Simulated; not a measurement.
Molecular dynamics, with input and output: C$_{2}$H$_{12}$FNSi$_{3}$ (part 5 of 5)

The same run, continued: C$_{2}$H$_{12}$FNSi$_{3}$; RKS r2SCANh/STO-3G. It belongs to a series of runs on one base structure; here: dynamics from the start.

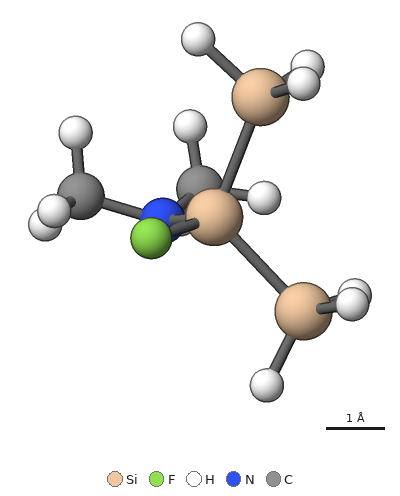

Figure 1. The geometry at step 105 of the log (ball-and-stick view, seen at a tilt).

Trajectory as extended XYZ, continued
```
19
Properties=species:S:1:pos:R:3:forces:R:3 step=94 time_fs=94.0 energy=-29747.56506 temperature=131.5
Si    0.1624   -0.1328    0.0472   -1.0076   0.2000  -0.0866
F     0.0810   -0.2745    1.6971    0.1883  -0.1523  -0.3837
Si    2.2962   -0.0265   -0.7134    0.5245  -0.6832  -0.2569
H     3.0744   -1.1282   -0.1981   -0.0961   0.0537   0.3205
H     2.5387   -0.1864   -2.1502   -0.4414   0.5591   0.4411
H     2.8744    1.1764   -0.1779    0.1985   0.1974  -0.2635
Si   -1.2245    1.6288   -0.5216   -0.1102  -0.5070   1.9446
H    -2.5308    1.3552    0.1429    0.8932   0.4385  -0.6500
H    -0.6958    2.9068   -0.0669   -0.2307  -0.2454  -0.0699
H    -1.3811    1.7001   -1.9135   -0.2875   0.0928  -1.1167
N    -0.5301   -1.6539   -0.5748    0.3140  -0.1364   0.7349
C    -1.6028   -2.3521    0.1775   -0.4023   2.2888  -0.8244
H    -1.4321   -2.1805    1.2231    0.1023  -0.1485   1.2093
H    -2.6431   -2.0158   -0.0689    0.4427   0.1505   0.0626
H    -1.5686   -3.3771   -0.0732    0.1163  -2.1830  -0.1285
C    -0.7987   -1.7381   -2.0078   -0.7727   0.5667  -0.5305
H    -1.8378   -1.3676   -2.2417    0.6102  -0.2310  -0.1927
H    -0.0795   -1.1141   -2.5677   -0.0617  -0.2433  -0.0383
H    -0.7331   -2.7844   -2.3504    0.0201  -0.0174  -0.1713
19
Properties=species:S:1:pos:R:3:forces:R:3 step=97 time_fs=97.0 energy=-29747.65901 temperature=173.1
Si    0.1572   -0.1357    0.0453   -0.6876   0.2112   0.1441
F     0.0909   -0.2745    1.7031    0.1040  -0.1556  -0.6147
Si    2.2915   -0.0252   -0.7040    0.3933  -0.2539   0.2437
H     3.0710   -1.1254   -0.1768   -0.0751   0.1954   0.2244
H     2.4880   -0.1674   -2.1318   -0.2630   0.4322   0.0648
H     2.8263    1.2204   -0.1847    0.1791  -0.1761  -0.3534
Si   -1.2143    1.6246   -0.5227    0.0623   0.0648   0.1581
H    -2.5081    1.3861    0.0916    0.1337   0.1473  -0.1705
H    -0.7424    2.9252   -0.0826   -0.0287  -0.2340   0.0421
H    -1.4002    1.7405   -1.9525   -0.0256  -0.1159   0.0711
N    -0.5208   -1.6497   -0.5866   -0.2262  -0.8368   0.8664
C    -1.5980   -2.3484    0.1864    0.4124  -0.9859  -0.9980
H    -1.4188   -2.1612    1.2527   -0.0478  -0.2956   0.2295
H    -2.6201   -1.9803   -0.0754    0.2369  -0.1452   0.1065
H    -1.5612   -3.4802   -0.0639   -0.1221   1.8587   0.6850
C    -0.8196   -1.7432   -2.0240    0.6618   1.2886   0.0595
H    -1.8430   -1.3915   -2.2234   -0.2886   0.0850  -0.4535
H    -0.0990   -1.0830   -2.5696   -0.5112  -0.6726   0.0261
H    -0.7372   -2.7775   -2.3633    0.0922  -0.4116  -0.3311
19
Properties=species:S:1:pos:R:3:forces:R:3 step=100 time_fs=100.0 energy=-29747.65797 temperature=174.2
Si    0.1497   -0.1380    0.0437   -0.3353   0.2061   0.3673
F     0.1012   -0.2754    1.7063    0.0133  -0.1561  -0.7370
Si    2.2880   -0.0246   -0.6938   -0.0410   0.2428   0.7504
H     3.0619   -1.1074   -0.1363    0.0747   0.1175   0.0737
H     2.4148   -0.1122   -2.1095   -0.0319   0.1256  -0.5069
H     2.7940    1.2515   -0.2205    0.2138  -0.2606  -0.2259
Si   -1.2038    1.6205   -0.5234    0.5401   0.3896  -1.6557
H    -2.4784    1.4291    0.0272   -1.0953  -0.2274   0.4976
H    -0.7907    2.9260   -0.0941    0.2924   0.1139   0.2162
H    -1.4215    1.7710   -1.9883    0.2779  -0.3103   1.0072
N    -0.5127   -1.6506   -0.5933   -0.4554  -1.1762   0.4504
C    -1.5901   -2.3492    0.1893    1.2171   0.0797   1.1130
H    -1.4095   -2.1659    1.3002   -0.2420  -0.2970  -1.3760
H    -2.5809   -1.9545   -0.0738   -0.4987  -0.1064   0.0222
H    -1.5624   -3.4590   -0.0055   -0.1028   0.9086   0.1241
C    -0.8371   -1.7407   -2.0397    0.0389  -0.6272   0.7402
H    -1.8665   -1.4106   -2.2412   -0.3038   0.0984  -0.2843
H    -0.1515   -1.0988   -2.5756    0.4734   0.3068  -0.6911
H    -0.7350   -2.7945   -2.4000   -0.0353   0.5722   0.1146
19
Properties=species:S:1:pos:R:3:forces:R:3 step=103 time_fs=103.0 energy=-29747.65563 temperature=173.8
Si    0.1413   -0.1396    0.0433   -0.0447   0.1570   0.4941
F     0.1117   -0.2769    1.7063   -0.0774  -0.1626  -0.7345
Si    2.2844   -0.0234   -0.6816   -0.4597   0.3963  -0.0079
H     3.0592   -1.0797   -0.0895    0.2145  -0.0291  -0.0973
H     2.3380   -0.0461   -2.1226    0.1091  -0.1853   0.0075
H     2.7806    1.2630   -0.2746    0.3114   0.0305   0.0734
Si   -1.1921    1.6175   -0.5284   -0.7635   0.4901  -0.3820
H    -2.5249    1.4556   -0.0023   -0.0144  -0.2109   0.1545
H    -0.8155    2.9334   -0.0885    0.3985   0.0281   0.1960
H    -1.4208    1.7767   -1.9504    0.2848  -0.2459   0.0406
N    -0.5074   -1.6586   -0.5972   -0.3834  -1.0609  -0.1095
C    -1.5748   -2.3476    0.1981   -0.1341   2.9501  -0.3563
H    -1.4164   -2.1911    1.2561    0.2267   0.4129   0.7937
H    -2.5743   -1.9406   -0.0680   -0.0078  -0.3256   0.1886
H    -1.5717   -3.3857    0.0601    0.0056  -2.5068  -0.7816
C    -0.8541   -1.7408   -2.0509   -0.2454   0.2787   0.1961
H    -1.9093   -1.4229   -2.2813    0.5933  -0.1182   0.2002
H    -0.1751   -1.0989   -2.6303    0.0510   0.0436  -0.0346
H    -0.7350   -2.7741   -2.4301   -0.0645   0.0580   0.1591
19
Properties=species:S:1:pos:R:3:forces:R:3 step=105 time_fs=105.0 energy=-29747.61429 temperature=155.0
Si    0.1355   -0.1404    0.0438    0.1301   0.0982   0.4779
F     0.1185   -0.2783    1.7043   -0.1388  -0.1749  -0.6521
Si    2.2813   -0.0219   -0.6733   -0.5486   0.4995  -0.5666
H     3.0669   -1.0616   -0.0620    0.2019  -0.0435  -0.2325
H     2.2913   -0.0091   -2.1348    0.2018  -0.3781   0.4785
H     2.7859    1.2700   -0.3090    0.2927   0.1126   0.2124
Si   -1.1853    1.6164   -0.5327   -1.5773   0.6096   1.0846
H    -2.5648    1.4628   -0.0118    0.9101  -0.1406  -0.1538
H    -0.8134    2.9405   -0.0751    0.3406  -0.2522   0.0734
H    -1.4066    1.7682   -1.9168    0.1729  -0.1050  -1.0315
N    -0.5051   -1.6677   -0.6001   -0.2472  -0.7092  -0.3779
C    -1.5643   -2.3366    0.2036   -0.7274   0.0261  -1.3731
H    -1.4136   -2.1932    1.2475    0.4373   0.6142   1.5689
H    -2.5744   -1.9450   -0.0565    0.0988  -0.2584   0.1665
H    -1.5781   -3.4298    0.0726    0.0634  -0.0617  -0.4825
C    -0.8664   -1.7405   -2.0571    0.5270   1.1755  -0.2463
H    -1.9154   -1.4354   -2.3014    0.3579   0.0006   0.3416
H    -0.1839   -1.0932   -2.6739   -0.4795  -0.3968   0.6814
H    -0.7380   -2.7533   -2.4425   -0.0157  -0.6160   0.0314
19
Properties=species:S:1:pos:R:3:forces:R:3 step=108 time_fs=108.0 energy=-29747.56802 temperature=135.9
Si    0.1271   -0.1414    0.0458    0.3121  -0.0251   0.2945
F     0.1281   -0.2811    1.6991   -0.2302  -0.2118  -0.4067
Si    2.2752   -0.0183   -0.6622   -0.3209   0.8345  -0.4371
H     3.0915   -1.0370   -0.0388    0.0558   0.0085  -0.3995
H     2.2365    0.0179   -2.1195    0.3088  -0.5470   0.3544
H     2.8129    1.2862   -0.3453    0.0676  -0.1452   0.2457
Si   -1.1791    1.6163   -0.5364   -1.4634   0.7036   0.7695
H    -2.5601    1.4637   -0.0368    0.7846  -0.1222  -0.1055
H    -0.7867    2.9315   -0.0511    0.2403  -0.3746  -0.0627
H    -1.3725    1.7485   -1.9385    0.2241  -0.0427  -0.6676
N    -0.5028   -1.6844   -0.6064    0.0412   0.0356  -0.6290
C    -1.5525   -2.3219    0.2062   -0.4730  -2.3190   1.1625
H    -1.3823   -2.1585    1.3140    0.0661   0.0556  -1.1818
H    -2.5716   -1.9664   -0.0292   -0.2053   0.1338  -0.0085
H    -1.5817   -3.4785    0.0619    0.2049   2.0326   0.0574
C    -0.8811   -1.7343   -2.0678    0.9528  -0.4436   0.1571
H    -1.9095   -1.4509   -2.3082   -0.6012   0.2812   0.2666
H    -0.2259   -1.1082   -2.6933    0.1530   0.1948   0.3570
H    -0.7446   -2.7608   -2.4567   -0.1173  -0.0491   0.2339
19
Properties=species:S:1:pos:R:3:forces:R:3 step=111 time_fs=111.0 energy=-29747.64866 temperature=171.1
Si    0.1197   -0.1425    0.0487    0.3423  -0.1586  -0.0790
F     0.1368   -0.2850    1.6919   -0.3161  -0.2725  -0.0619
Si    2.2682   -0.0121   -0.6523   -0.0252   0.9655   0.2697
H     3.1213   -1.0125   -0.0487   -0.0514  -0.0545  -0.3639
H     2.2075   -0.0009   -2.0787    0.3145  -0.5070  -0.4540
H     2.8459    1.2908   -0.3610   -0.1399  -0.2828   0.1950
Si   -1.1771    1.6182   -0.5382    0.0858   0.3918  -1.3496
H    -2.4985    1.4534   -0.0677   -0.7999  -0.1790   0.3832
H    -0.7388    2.8939   -0.0311    0.1994   0.0133  -0.0204
H    -1.3190    1.7248   -2.0094    0.2816  -0.0347   0.9107
N    -0.5003   -1.7011   -0.6165    0.3115   0.6751  -0.5498
C    -1.5446   -2.3209    0.2154   -0.7376   0.6752   1.0229
H    -1.3429   -2.1166    1.3031   -0.0181  -0.2172  -0.9053
H    -2.5809   -1.9784   -0.0007    0.1340   0.2591   0.0246
H    -1.5690   -3.3872    0.0521    0.1425  -1.1296  -0.0114
C    -0.8903   -1.7308   -2.0771   -0.3308  -1.3074   0.7863
H    -1.9420   -1.4461   -2.2909    0.0734   0.0926   0.2796
H    -0.2544   -1.1061   -2.6849    0.7003   0.6567  -0.2416
H    -0.7608   -2.7740   -2.4530   -0.1666   0.4138   0.1647
19
Properties=species:S:1:pos:R:3:forces:R:3 step=114 time_fs=114.0 energy=-29747.64793 temperature=172.8
Si    0.1133   -0.1440    0.0513    0.3158  -0.2316  -0.5108
F     0.1440   -0.2900    1.6845   -0.3821  -0.3393   0.2818
Si    2.2610   -0.0031   -0.6418    0.0446   0.5317  -0.1071
H     3.1475   -0.9933   -0.0886   -0.0692  -0.2079  -0.1157
H     2.2052   -0.0623   -2.0704    0.2631  -0.2755  -0.3562
H     2.8686    1.2746   -0.3599   -0.1129   0.0653   0.1411
Si   -1.1750    1.6213   -0.5436    0.4238  -0.1325  -1.1207
H    -2.4939    1.4293   -0.0701   -0.7707  -0.0012   0.2612
H    -0.6742    2.8561   -0.0129    0.0638   0.2366   0.0002
H    -1.2431    1.6989   -2.0141    0.0646   0.1029   0.7862
N    -0.4960   -1.7138   -0.6299    0.3338   0.9121  -0.0599
C    -1.5420   -2.3168    0.2301   -0.8097   0.5153  -1.9618
H    -1.3006   -2.0884    1.2357    0.3784   0.0625   1.8610
H    -2.5807   -1.9695    0.0294    0.2087   0.1847   0.0068
H    -1.5448   -3.3745    0.0426   -0.0723  -1.3222   0.2204
C    -0.9007   -1.7346   -2.0814   -0.0111   0.8589   0.4663
H    -1.9701   -1.4325   -2.2511    0.5975  -0.0283   0.0869
H    -0.2368   -1.0615   -2.6856   -0.4599  -0.5658   0.4821
H    -0.7899   -2.7616   -2.4386   -0.0060  -0.3656  -0.3619
```

This output came from the following input.

Input file
```yaml
crystal:
  periodic: [false, false, false]
  atoms:
    - { symbol: Si, position_ang: [0.140089, -0.167122, 0.069809] }
    - { symbol: F, position_ang: [0.17475, -0.33264, 1.70892] }
    - { symbol: Si, position_ang: [2.230107, 0.062546, -0.791948] }
    - { symbol: H, position_ang: [2.956271, -1.183836, -0.802646] }
    - { symbol: H, position_ang: [2.168863, 0.55614, -2.146801] }
    - { symbol: H, position_ang: [2.990884, 1.016048, -0.020941] }
    - { symbol: Si, position_ang: [-1.230861, 1.582356, -0.45614] }
    - { symbol: H, position_ang: [-2.438842, 1.599064, 0.335014] }
    - { symbol: H, position_ang: [-0.558641, 2.844141, -0.251831] }
    - { symbol: H, position_ang: [-1.621003, 1.527007, -1.845584] }
    - { symbol: "N", position_ang: [-0.494947, -1.754089, -0.479519] }
    - { symbol: C, position_ang: [-1.867245, -2.034399, 0.041812] }
    - { symbol: H, position_ang: [-1.874606, -1.876969, 1.131476] }
    - { symbol: H, position_ang: [-2.658239, -1.397873, -0.406033] }
    - { symbol: H, position_ang: [-2.133333, -3.084851, -0.159007] }
    - { symbol: C, position_ang: [-0.486702, -1.947955, -1.959066] }
    - { symbol: H, position_ang: [-1.179706, -1.278339, -2.509421] }
    - { symbol: H, position_ang: [0.529803, -1.77941, -2.346477] }
    - { symbol: H, position_ang: [-0.775843, -2.985119, -2.194219] }
basis:
  gaussian: { orbitals: STO-3G }
hamiltonian:
  xc: r2scanh
md:
  timestep: 1.0
  n_steps: 114
  ensemble: nvt_nose_hoover
  temperature: 300.0
  initial_velocities: maxwell_boltzmann
  seed: 397781
  nose_hoover: { tau: 300.0, chain_length: 1 }
  temperature_schedule:
    - { n_steps: 28, end_temperature: 300.0 }
    - { n_steps: 85, end_temperature: 900.0 }
```

Run as:
```bash
dft run input.yaml --threads 1 --pin off --max-ram 2048MiB --backend cpu --events-out ev --progress --plain --runs-dir out
```

Results in brief

| quantity | value |
| --- | --- |
| outcome | finished |
| mean temperature over the second half | 153 K |
| trajectory | 114 steps, 114 fs |
| ensemble | nvt_nose_hoover |
| temperature in the input | 300.0 K |
| time step | 1.0 fs |
| potential energy (last step) | −29747.6479 eV |
| mean-field energy (last step) | −29747.6479 eV |
| largest force (length of the vector) (last step) | 2.184 eV/Å |
| hardware | 1 thread of Arm Neoverse V1, 24 GiB of memory available, shared host |
| wall time | 21 min |
| peak memory | 0.2 GiB |

So short a trajectory is not equilibrated. The thermostat's set value was ramped during the run, so the run isn't at equilibrium.
